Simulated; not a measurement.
**Simulated STM of Pd(100)-(2x1)-Ag surface alloy**

Wanted: filled- and empty-state images of Pd(100)-(2x1)-Ag surface alloy.

Main program and level: unnamed code; plane-wave DFT, PBE, built-in PAW, in the first sound run; inputs show where later runs differ.

### Step 1. The structure

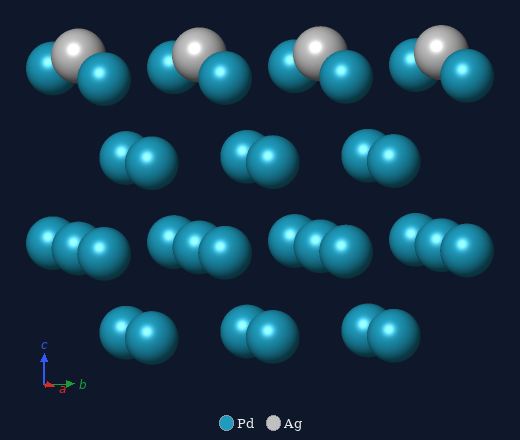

Start, viewed from the side, with the c axis up; palladium blue, silver light grey. 1×3×1 cells are drawn. Some periodic images of atoms are drawn too.

The cell holds 8 atoms: 7 Pd and 1 Ag. Cell: a = 5.501 Å, b = 2.751 Å, c = 23.231 Å, α = 90.0°, β = 90.0°, γ = 90.0°. Vacuum lies along c.

### Step 2. Relaxing the slab

The structure is relaxed first, because levels and dipoles at a surface follow the positions of the outer atoms.

Input file input.yaml:

```yaml
crystal:
  lattice:
    - [5.5012907576, 0.0, 0.0]
    - [0.0, 2.7506453788, 0.0]
    - [0.0, 0.0, 23.231]
  atoms:
    - { symbol: Pd, position: [0.25, 0.5, 0.3658904051] }
    - { symbol: Pd, position: [0.75, 0.5, 0.3658904051] }
    - { symbol: Pd, position: [0.0, 0.0, 0.4496147389] }
    - { symbol: Pd, position: [0.5, 0.0, 0.4496147389] }
    - { symbol: Pd, position: [0.25, 0.5, 0.5333390728] }
    - { symbol: Pd, position: [0.75, 0.5, 0.5333390728] }
    - { symbol: Pd, position: [0.0, 0.0, 0.6170634067] }
    - { symbol: Ag, position: [0.5, 0.0, 0.6341095949] }
kpoints:
  mp_grid: { grid: [5, 10, 1] }
hamiltonian:
  xc: pbe
scf:
  occupations: { method: fermi_dirac, width: 0.1 }
  convergence: { dr2_threshold: 1.0e-08 }
efield:
  axis: 3
  dipole_correction: true
  ramp_position: 0.97
  ramp_width: 0.06
relax:
  f_tol: 0.015
  max_steps: 90
  constraints: [{ sites: [0, 1, 2, 3] }]
output:
  write_potential: true
  write_density: true
  volumetric_format: npy
```

Started as:

```bash
$ dft run input.yaml --threads 4 --pin off --max-ram 6144MiB --backend cpu --events-out ev --progress --plain --runs-dir out
```

Numbers of over 12 decimals in the logs are rounded to 6 here.

What it wrote:

```text
Engine: dft, aarch64-unknown-linux-gnu
Pseudopotentials: kind: paw
Pseudopotential: Pd, paw, valence charge 18, recommended cutoff 420 eV (normal), Pd.paw
Pseudopotential: Ag, paw, valence charge 19, recommended cutoff 420 eV (normal), Ag.paw
Functional definition: PBE
  parameter kappa = 0.804
  parameter beta = 0.066725
  exchange = pbe_x(kappa = kappa, mu = beta*pi^2/3)
  correlation = pbe_c(beta = beta)
Crystal: 8 atoms, lattice volume = 351.534 Å³
Basis set: ecut = 420 eV, 6863 PW (Γ), exchange–correlation on 80×40×320 points (8 copies of the dense FFT grid, shifted against one another)
Bands: 87, of which v1, the nominal top of the filled ones, is band 73 counted from 1 (72 counted from 0)
Symmetry: 4 space group operations
Space group: Pmm2 (ITA 25), of the structure as read, at distance tolerance 7.1e-5 Å
k-points: 18 of 50
Non-local potential: Pd, projectors of the file, l = 0: 2, l = 1: 2, l = 2: 2, l = 3: 1
Non-local potential: Ag, projectors of the file, l = 0: 3, l = 1: 2, l = 2: 2, l = 3: 1
PAW form: soft (Blöchl's): semilocal exchange-correlation on the pseudo side does not see the compensation charge
PAW one-centre angular grid: Pd, 590 points (default); XC on 64 Gauss nodes
PAW one-centre angular grid: Ag, 590 points (default); XC on 64 Gauss nodes
Initial density: superposition of atomic densities (neutral atoms: chi_scale 0, normalization atom), corrected by the library's trained network
Initial wavefunctions: pseudopotential atomic-orbital guess
Functional: x = pbe(κ = 0.804, μ = 0.219515), c = pbe(β = 0.066725)
SCF iter   1: F=—  HF=-56398.172985 eV  |F-HF|=—  |Δ(HF+E_count)|=         —  Δρ=7.85e-3  dr2=1.28e0  ethr=1.77e-3  p=0.026 e·Å  D=1.34e-2 V/Å  ΔV_dip=-0.31 eV  dr2_dipole=1.02e-1  V_vac-E_F(+/−)=4.55/4.86 eV  ⟨swp⟩=8.0  Hψ=6746  notcnv=0  defer=23
efield: sawtooth ramp at fractional position 0.9700 (set: `efield.ramp_position`, or a place that a band, a saddle search or an elastic batch's reference lends), width 0.0600; the density the first Hamiltonian is built on has a dipole p = 0.026 e·Å; the dipole correction subtracts the counter field D = 1.34e-2 V/Å, which shifts the + side's vacuum level by -0.31 eV against the − side's; the planar-averaged density in the ramp window peaks in size at 1.1e-5 e/Å³
preconditioner: auto → LDOS  [metal: Δε(μ)=0.008 eV  Ē_g=6.884 eV  σ=0.100 eV  W_gap=0.02  n_scr=66 (ndim 8)  ℏωp=17.8 eV  f_vac=0.599  D(μ)=14.22/eV (n_scr^D=130)  β→1.0]
SCF iter   2: F=—  HF=-56398.137876 eV  |F-HF|=—  |Δ(HF+E_count)|=   3.51e-2  Δρ=5.27e-3  dr2=1.34e-1  ethr=8.82e-4  p=0.027 e·Å  D=1.41e-2 V/Å  ΔV_dip=-0.33 eV  dr2_dipole=7.35e-4  V_vac-E_F(+/−)=4.77/5.10 eV  ⟨swp⟩=2.6  Hψ=1996  notcnv=0  defer=73
SCF iter   3: F=—  HF=-56398.129933 eV  |F-HF|=—  |Δ(HF+E_count)|=   7.94e-3  Δρ=2.05e-3  dr2=8.56e-2  ethr=9.24e-5  p=0.020 e·Å  D=1.03e-2 V/Å  ΔV_dip=-0.24 eV  dr2_dipole=2.05e-4  V_vac-E_F(+/−)=4.78/5.01 eV  ⟨swp⟩=2.0  Hψ=2385  notcnv=0  defer=73
SCF iter   4: F=—  HF=-56398.126485 eV  |F-HF|=—  |Δ(HF+E_count)|=   3.45e-3  Δρ=1.27e-3  dr2=1.58e-2  ethr=5.90e-5  p=0.022 e·Å  D=1.15e-2 V/Å  ΔV_dip=-0.27 eV  dr2_dipole=1.86e-3  V_vac-E_F(+/−)=4.80/5.07 eV  ⟨swp⟩=1.4  Hψ=1694  notcnv=0  defer=73
SCF iter   5: F=—  HF=-56398.126979 eV  |F-HF|=—  |Δ(HF+E_count)|=   4.95e-4  Δρ=5.56e-4  dr2=3.36e-3  ethr=1.09e-5  p=0.024 e·Å  D=1.22e-2 V/Å  ΔV_dip=-0.28 eV  dr2_dipole=4.67e-4  V_vac-E_F(+/−)=4.80/5.08 eV  ⟨swp⟩=2.0  Hψ=1977  notcnv=0  defer=73
SCF iter   6: F=—  HF=-56398.126921 eV  |F-HF|=—  |Δ(HF+E_count)|=   5.85e-5  Δρ=2.09e-4  dr2=2.88e-4  ethr=2.32e-6  p=0.024 e·Å  D=1.25e-2 V/Å  ΔV_dip=-0.29 eV  dr2_dipole=1.34e-5  V_vac-E_F(+/−)=4.80/5.09 eV  ⟨swp⟩=1.9  Hψ=2028  notcnv=0  defer=73
SCF iter   7: F=—  HF=-56398.126933 eV  |F-HF|=—  |Δ(HF+E_count)|=   1.21e-5  Δρ=1.12e-4  dr2=9.16e-5  ethr=1.99e-7  p=0.024 e·Å  D=1.25e-2 V/Å  ΔV_dip=-0.29 eV  dr2_dipole=1.71e-7  V_vac-E_F(+/−)=4.80/5.09 eV  ⟨swp⟩=1.7  Hψ=1855  notcnv=0  defer=73
SCF iter   8: F=—  HF=-56398.127007 eV  |F-HF|=—  |Δ(HF+E_count)|=   7.40e-5  Δρ=6.07e-5  dr2=2.74e-5  ethr=6.32e-8  p=0.024 e·Å  D=1.24e-2 V/Å  ΔV_dip=-0.29 eV  dr2_dipole=3.22e-7  V_vac-E_F(+/−)=4.80/5.09 eV  ⟨swp⟩=1.2  Hψ=1545  notcnv=0  defer=73
SCF iter   9: F=—  HF=-56398.127027 eV  |F-HF|=—  |Δ(HF+E_count)|=   2.02e-5  Δρ=1.98e-5  dr2=4.42e-6  ethr=1.89e-8  p=0.024 e·Å  D=1.24e-2 V/Å  ΔV_dip=-0.29 eV  dr2_dipole=1.96e-7  V_vac-E_F(+/−)=4.80/5.09 eV  ⟨swp⟩=1.6  Hψ=1616  notcnv=0  defer=73
SCF iter  10: F=—  HF=-56398.126785 eV  |F-HF|=—  |Δ(HF+E_count)|=   2.42e-4  Δρ=5.31e-6  dr2=2.74e-7  ethr=3.05e-9  p=0.024 e·Å  D=1.24e-2 V/Å  ΔV_dip=-0.29 eV  dr2_dipole=1.97e-8  V_vac-E_F(+/−)=4.80/5.09 eV  ⟨swp⟩=1.9  Hψ=1878  notcnv=0  defer=67
SCF iter  11: F=—  HF=-56398.126786 eV  |F-HF|=—  |Δ(HF+E_count)|=   7.65e-7  Δρ=1.64e-6  dr2=1.73e-8  ethr=1.89e-10  p=0.024 e·Å  D=1.24e-2 V/Å  ΔV_dip=-0.29 eV  dr2_dipole=2.51e-11  V_vac-E_F(+/−)=4.80/5.09 eV  ⟨swp⟩=2.0  Hψ=2221  notcnv=0  defer=67
SCF iter  12: F=-56398.126786 eV  HF=-56398.126786 eV  |F-HF|=1.20e-8  |Δ(HF+E_count)|=   4.23e-8  Δρ=7.95e-7  dr2=4.77e-9  ethr=6.90e-12  p=0.024 e·Å  D=1.24e-2 V/Å  ΔV_dip=-0.29 eV  dr2_dipole=1.80e-13  V_vac-E_F(+/−)=4.80/5.09 eV  ⟨swp⟩=9.1  Hψ=10041  notcnv=0
SCF 1 converged in 12 iterations: F = -56398.126786 eV  dr2 = 4.77e-9
  greatest PAW one-centre occupation: 1.000 electrons in one spin orbital (limit 2), on the Ag atom at site 7 (counted from 0), in its partial waves of l = 0
relax step   1: F+E_penalty+E_count = -56398.12678565 eV  Δ(F+E_penalty+E_count) = +0.000e0 eV  max|allowed force component| = 5.129e-1 eV/Å  Δτ_max = 0.0000 Å  (12 SCF iters, accepted)
Initial density: handed on by an earlier stage of this run
Initial wavefunctions: those handed on with the density
iter 1 solved again at ethr=9.88e-5 eV; its pass at ethr=3.10e-3 eV (dr2=1.43e-1 eV) is discarded
SCF iter   1: F=—  HF=-56398.215499 eV  |F-HF|=—  |Δ(HF+E_count)|=         —  Δρ=6.07e-3  dr2=1.40e-1  ethr=9.88e-5  p=0.024 e·Å  D=1.24e-2 V/Å  ΔV_dip=-0.29 eV  dr2_dipole=2.03e-4  V_vac-E_F(+/−)=4.83/5.11 eV  ⟨swp⟩=1.7  Hψ=6334  notcnv=0  defer=50
[...]
SCF iter   8: F=—  HF=-56398.212424 eV  |F-HF|=—  |Δ(HF+E_count)|=   2.46e-4  Δρ=4.93e-6  dr2=2.04e-7  ethr=1.96e-9  p=0.022 e·Å  D=1.13e-2 V/Å  ΔV_dip=-0.26 eV  dr2_dipole=2.27e-8  V_vac-E_F(+/−)=4.84/5.10 eV  ⟨swp⟩=1.8  Hψ=2010  notcnv=0  defer=72
SCF iter   9: F=—  HF=-56398.212424 eV  |F-HF|=—  |Δ(HF+E_count)|=   1.37e-7  Δρ=1.85e-6  dr2=2.62e-8  ethr=1.41e-10  p=0.022 e·Å  D=1.13e-2 V/Å  ΔV_dip=-0.26 eV  dr2_dipole=2.15e-9  V_vac-E_F(+/−)=4.84/5.10 eV  ⟨swp⟩=1.6  Hψ=1844  notcnv=0  defer=72
SCF iter  10: F=-56398.212424 eV  HF=-56398.212424 eV  |F-HF|=1.85e-8  |Δ(HF+E_count)|=   3.28e-8  Δρ=7.75e-7  dr2=4.58e-9  ethr=6.90e-12  p=0.022 e·Å  D=1.13e-2 V/Å  ΔV_dip=-0.26 eV  dr2_dipole=1.93e-11  V_vac-E_F(+/−)=4.84/5.10 eV  ⟨swp⟩=9.0  Hψ=9570  notcnv=0
SCF 3 converged in 10 iterations: F = -56398.212424 eV  dr2 = 4.58e-9
relax step   3: F+E_penalty+E_count = -56398.21242382 eV  Δ(F+E_penalty+E_count) = -2.277e-2 eV  max|allowed force component| = 2.718e-2 eV/Å  Δτ_max = 0.0587 Å  (10 SCF iters, accepted)
[...]
relax step   4: F+E_penalty+E_count = -56398.21253232 eV  Δ(F+E_penalty+E_count) = -1.085e-4 eV  max|allowed force component| = 2.612e-2 eV/Å  Δτ_max = 0.0139 Å  (9 SCF iters, accepted)
SCF iter   1: F=—  HF=-56398.212843 eV  |F-HF|=—  |Δ(HF+E_count)|=         —  Δρ=3.13e-4  dr2=1.13e-3  ethr=6.29e-6  p=0.022 e·Å  D=1.12e-2 V/Å  ΔV_dip=-0.26 eV  dr2_dipole=2.33e-4  V_vac-E_F(+/−)=4.84/5.10 eV  ⟨swp⟩=2.1  Hψ=2800  notcnv=0  defer=77
efield: sawtooth ramp at fractional position 0.9700 (set: `efield.ramp_position`, or a place that a band, a saddle search or an elastic batch's reference lends), width 0.0600; the density the first Hamiltonian is built on has a dipole p = 0.022 e·Å; the dipole correction subtracts the counter field D = 1.12e-2 V/Å, which shifts the + side's vacuum level by -0.26 eV against the − side's; the planar-averaged density in the ramp window peaks in size at 1.7e-6 e/Å³
preconditioner: auto → LDOS  [metal: Δε(μ)=0.011 eV  Ē_g=7.044 eV  σ=0.100 eV  W_gap=0.03  n_scr=66 (ndim 8)  ℏωp=17.8 eV  f_vac=0.600  D(μ)=14.33/eV (n_scr^D=130)  β→1.0]
SCF iter   2: F=—  HF=-56398.212794 eV  |F-HF|=—  |Δ(HF+E_count)|=   4.91e-5  Δρ=1.74e-4  dr2=2.53e-4  ethr=7.81e-7  p=0.021 e·Å  D=1.11e-2 V/Å  ΔV_dip=-0.26 eV  dr2_dipole=3.95e-5  V_vac-E_F(+/−)=4.84/5.10 eV  ⟨swp⟩=2.0  Hψ=2555  notcnv=0  defer=77
SCF iter   3: F=—  HF=-56398.212760 eV  |F-HF|=—  |Δ(HF+E_count)|=   3.37e-5  Δρ=6.20e-5  dr2=6.56e-5  ethr=1.75e-7  p=0.022 e·Å  D=1.13e-2 V/Å  ΔV_dip=-0.26 eV  dr2_dipole=1.13e-5  V_vac-E_F(+/−)=4.84/5.10 eV  ⟨swp⟩=2.0  Hψ=2317  notcnv=0  defer=77
SCF iter   4: F=—  HF=-56398.212840 eV  |F-HF|=—  |Δ(HF+E_count)|=   8.03e-5  Δρ=4.07e-5  dr2=1.26e-5  ethr=4.53e-8  p=0.022 e·Å  D=1.13e-2 V/Å  ΔV_dip=-0.26 eV  dr2_dipole=2.12e-6  V_vac-E_F(+/−)=4.84/5.10 eV  ⟨swp⟩=2.0  Hψ=2063  notcnv=0  defer=77
SCF iter   5: F=—  HF=-56398.212618 eV  |F-HF|=—  |Δ(HF+E_count)|=   2.22e-4  Δρ=1.11e-5  dr2=1.31e-6  ethr=8.72e-9  p=0.022 e·Å  D=1.13e-2 V/Å  ΔV_dip=-0.26 eV  dr2_dipole=1.40e-7  V_vac-E_F(+/−)=4.84/5.10 eV  ⟨swp⟩=2.0  Hψ=2015  notcnv=0  defer=77
SCF iter   6: F=—  HF=-56398.212619 eV  |F-HF|=—  |Δ(HF+E_count)|=   7.29e-7  Δρ=4.50e-6  dr2=1.93e-7  ethr=9.04e-10  p=0.022 e·Å  D=1.13e-2 V/Å  ΔV_dip=-0.26 eV  dr2_dipole=1.19e-9  V_vac-E_F(+/−)=4.84/5.10 eV  ⟨swp⟩=1.8  Hψ=1693  notcnv=0  defer=77
SCF iter   7: F=—  HF=-56398.212619 eV  |F-HF|=—  |Δ(HF+E_count)|=   2.03e-7  Δρ=2.12e-6  dr2=6.13e-8  ethr=1.33e-10  p=0.022 e·Å  D=1.13e-2 V/Å  ΔV_dip=-0.26 eV  dr2_dipole=1.91e-9  V_vac-E_F(+/−)=4.84/5.10 eV  ⟨swp⟩=1.9  Hψ=1925  notcnv=0  defer=77
SCF iter   8: F=-56398.212619 eV  HF=-56398.212619 eV  |F-HF|=1.16e-8  |Δ(HF+E_count)|=   6.55e-8  Δρ=6.93e-7  dr2=4.46e-9  ethr=6.90e-12  p=0.022 e·Å  D=1.13e-2 V/Å  ΔV_dip=-0.26 eV  dr2_dipole=2.01e-10  V_vac-E_F(+/−)=4.84/5.10 eV  ⟨swp⟩=7.7  Hψ=9600  notcnv=0
SCF 5 converged in 8 iterations: F = -56398.212619 eV  dr2 = 4.46e-9
relax step   5: F+E_penalty+E_count = -56398.21261915 eV  Δ(F+E_penalty+E_count) = -8.683e-5 eV  max|allowed force component| = 4.199e-4 eV/Å  Δτ_max = 0.0060 Å  (8 SCF iters, accepted)
NSCF: frozen V_eff on 18 k-points
the band table was solved once a step of the walk had ended and its energy, with any forces and stress, was formed, with the checks that follow a solve (8321 applications of the Hamiltonian). They found nothing against the state; the energy, forces and stress were not computed again (output.eigenvalues in the input reference)
WARN: The output density's exchange-correlation potential varies sharply where the density is thin. Do not read a vacuum level from v_tot or v_xc, or from such a field of the output density. On a cell that repeats whose density bears no net charge and no dipole along the vacuum's axis use v_es (v_loc + v_h of the components); under efield.dipole_correction with no amplitude use v_es + v_field, which holds any externa [...]
SCF converged after 8 iterations
Free energy (F): -56398.212619 eV
Harris-Foulkes:  -56398.212619 eV  (|F-HF|=1.16e-8)
Internal energy: -56397.762235 eV  (E = F + TS)
E sigma→0 (E₀):  -56397.987427 eV
Entropy (-TS):   -0.450384 eV (-56.298 meV/atom)
Fermi energy:    3.367856 eV
Dipole field:    D = 0.011244 V/Å  (p = 0.021843 e·Å, saw-weighted, corrected)
Work function:   Φ+ = 4.8375 eV   Φ− = 5.0987 eV
Levels:          The Fermi level and band energies are counted from a zero that moves with the ramp; work functions are not
--- Per-component energies (eV) ---
  E_band       = -3472.154616
  E_kinetic    = 4122.238884
  E_local      = -227417.805444  (includes V_loc(G=0)·N_el)
  E_nonlocal   = 1604.456386
  E_hartree    = 111325.475140
  E_xc         = -1360.781735
  E_vxc        = -1709.389077  (∫ρ·V_xc dr)
  E_paw        = -30156.980780  (= ΣΔE_a)
  E_vpaw       = -2722.784235  (= ΣTr[D̂ρ^β])
  E_aug_tail   = 0.001837  (compensation charges beyond the density's cutoff)
  E_efield     = 0.000123  (sawtooth field / dipole correction)
  E_vefield    = 0.188148  (∫n·V_field dr)
  E_ewald      = 85485.633354
  E_smearing   = -0.450384  (= −TS)
  E_closure    = -0.000000  (closes the sum)
  Σ components = -56398.212619   (vs F -56398.212619, Δ=0.00e0)
--- Forces (eV/Å), atoms counted from 1 ---
  atom   1  Pd    -0.01778558     0.00000000    -0.19870215
  atom   2  Pd     0.01778558     0.00000000    -0.19870215
  atom   3  Pd     0.00000000     0.00000000     0.12597698
  atom   4  Pd     0.00000000     0.00000000     0.27222631
  atom   5  Pd     0.00041987     0.00000000    -0.00039881
  atom   6  Pd    -0.00041987     0.00000000    -0.00039881
  atom   7  Pd     0.00000000     0.00000000    -0.00034821
  atom   8  Ag     0.00000000     0.00000000     0.00035050
  max |Σ_I F_I| component: 3.67e-6 eV/Å
--- Band table (eV; the first three rows and the last of 18) ---
  k-point 0: bands = [... 69 lower, 3.0523, 3.1147, 3.2711, 3.3390, 3.3884, 3.4587, 4.2421, 4.9579, ... 10 higher]
  k-point 1: bands = [... 69 lower, 2.9771, 3.0283, 3.1589, 3.2147, 3.2402, 3.4468, 4.7420, 5.5677, ... 10 higher]
  k-point 2: bands = [... 69 lower, 2.9386, 3.1535, 3.1838, 3.3634, 3.4493, 3.6027, 5.7029, 6.2586, ... 10 higher]
  k-point 17: bands = [... 69 lower, 3.3473, 3.3539, 3.4596, 6.2093, 6.3401, 6.8541, 6.8776, 7.0074, ... 10 higher]
--- Relaxed structure (5 steps of the walk, 5 accepted, 0 SCFs on fresh bases) ---
  F+E_penalty+E_count = -56398.21261915 eV   max|allowed force component| = 4.199e-4 eV/Å
  atoms:
    - { symbol: Pd, position: [0.250000, 0.500000, 0.3658904051] }
    - { symbol: Pd, position: [0.750000, 0.500000, 0.3658904051] }
    - { symbol: Pd, position: [0.0, 0.0, 0.4496147389] }
    - { symbol: Pd, position: [0.500000, 0.0, 0.4496147389] }
    - { symbol: Pd, position: [0.251343, 0.500000, 0.536257] }
    - { symbol: Pd, position: [0.748657, 0.500000, 0.536257] }
    - { symbol: Pd, position: [0.0, 0.0, 0.621243] }
    - { symbol: Ag, position: [0.500000, 0.0, 0.628148] }
```

Wall time 78 s (4 threads of Arm Neoverse V1, shared host); peak memory 1.1 GiB.

Step by step:

```csv
step,energy less that of the first step (eV),largest force component (eV/Å)
1,0.0000,0.5129
2,-0.0629,0.3651
3,-0.0856,0.0272
4,-0.0857,0.0261
5,-0.0858,0.0004
```

The run keeps the 4 symmetry operations that it works with, so distortions that break them were not tested.

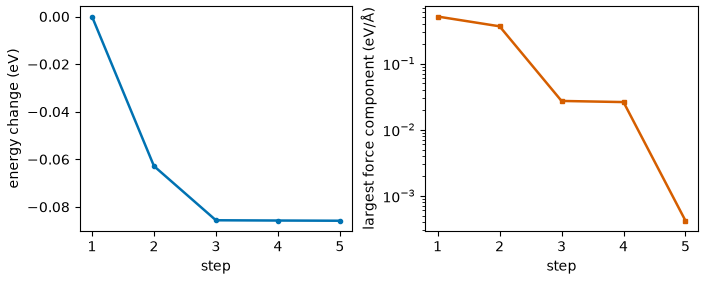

Energy and largest force along the relaxation.

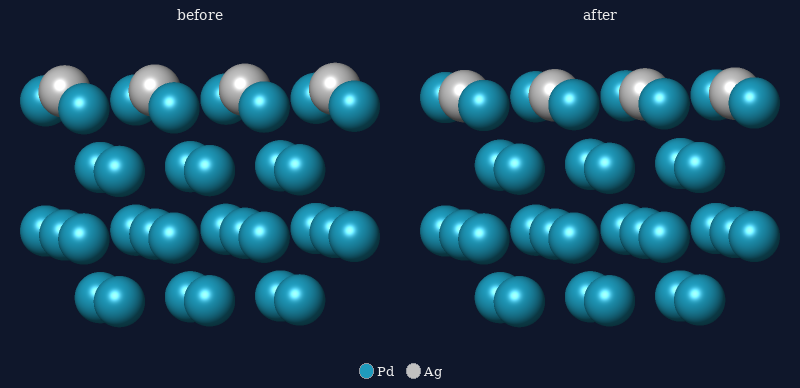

The structure before and after the relaxation, drawn at the same scale.

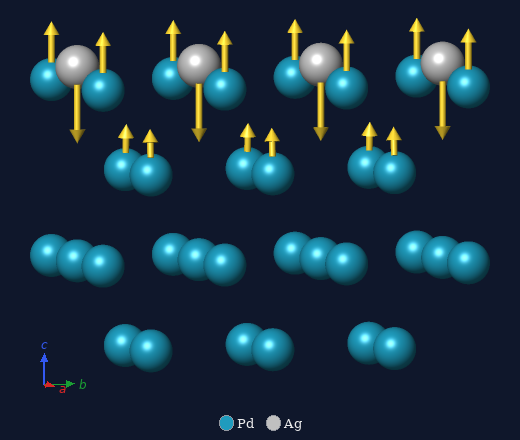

Displacements in the relaxation, exaggerated; the longest in the cell stands for 0.14 Å. 1×3×1 cells are drawn. Some periodic images of atoms are drawn too.

The atoms that moved most (Å):

```
atom      dx     dy      dz  length
 Ag8   0.000  0.000  -0.138   0.138
 Pd7   0.000  0.000   0.097   0.097
 Pd5   0.007  0.000   0.068   0.068
 Pd6  -0.007  0.000   0.068   0.068
```

Numbers from this step:

```yaml
energy_at_zero_smearing: -56397.9874 eV
work_function_upper_face: 4.837 eV
work_function_lower_face: 5.099 eV
dipole_along_the_normal: 0.02184 e·Å
step_between_the_vacuum_levels: -0.2612 eV
```

The relaxation took 5 steps and lowered the energy by 0.086 eV; the largest force on the free atoms ends at 4.2e-4 eV/Å.

The work function of the upper face is 4.84 eV.

[end of part 1 of 3]

[Logs are printed without paths, hosts, clocks, repeated set-up lines and the standing remarks that a program may print on its own settings, such as how far it seeks lower states.]

[Hosts, paths, dates, database ids (printed as entryN), source tags and the programs' standing remarks are cut or masked in the printed files.]
